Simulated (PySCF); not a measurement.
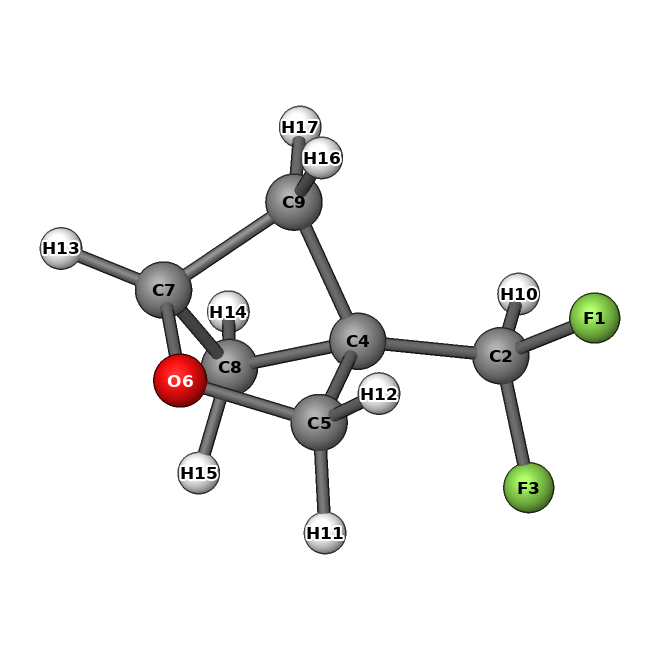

The questions are on isotropic NMR shieldings of the H atoms. The geometry was computed by an optimisation with GFN2-xTB. No frequency run is at hand to confirm it as a minimum. Method: GIAO PBE0/pcSseg-1 NMR shielding, non-relativistic, gas phase (PySCF 2.14.0).

Give the isotropic NMR shieldings of the H atoms atom by atom.

```json
{"atom": "H10", "σ (ppm)": "25.24"}
{"atom": "H11", "σ (ppm)": "27.64"}
{"atom": "H12", "σ (ppm)": "27.64"}
{"atom": "H13", "σ (ppm)": "27.32"}
{"atom": "H14", "σ (ppm)": "30.11"}
{"atom": "H15", "σ (ppm)": "30.09"}
{"atom": "H16", "σ (ppm)": "30.10"}
{"atom": "H17", "σ (ppm)": "30.11"}
```

Time and hardware: the PBE0/pcSseg-1 NMR shielding run behind this (17 atoms in its input) took 65 s of wall time on one thread of Arm Neoverse N1, with a peak memory of 0.77 GiB. The host was shared with other jobs.
